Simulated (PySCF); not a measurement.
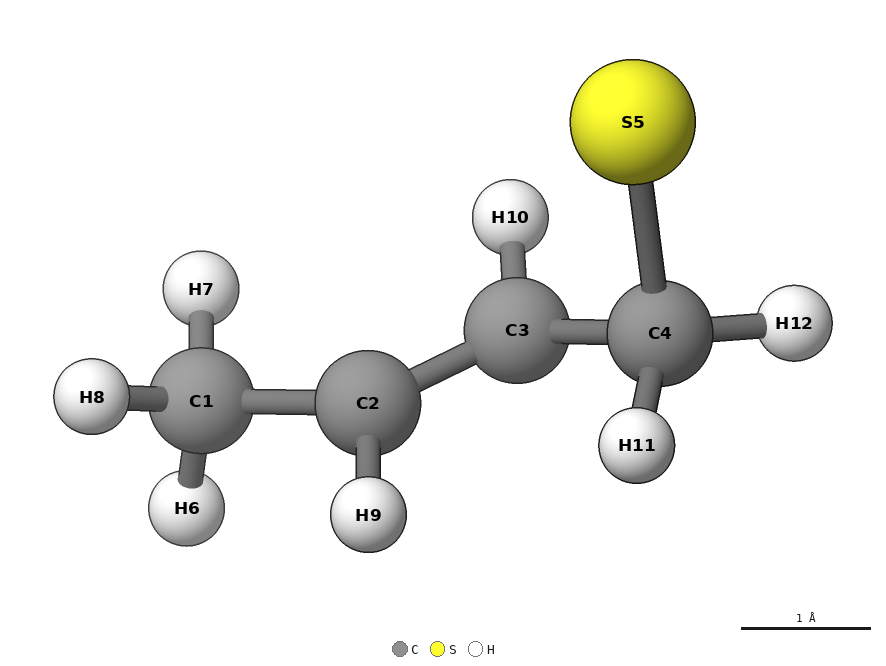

Charge −1, singlet. Geometry: a frame of a GFN2-xTB molecular-dynamics simulation, not a minimum.

Give the bond lengths.

```
  bond  length (Å)   order
 C1–C2       1.464  single
 C1–H6       1.093  single
 C1–H7       1.094  single
 C1–H8       1.090  single
 C2–C3       1.326  double
 C2–H9       1.136  single
 C3–C4       1.450  single
C3–H10       1.053  single
 C4–S5       1.872  single
C4–H11       1.101  single
C4–H12       1.158  single
```

Time and hardware: the PBE0/pcSseg-1 NMR shielding run behind this (12 atoms in its input) took 24 s (wall time) on one thread (processor not recorded).
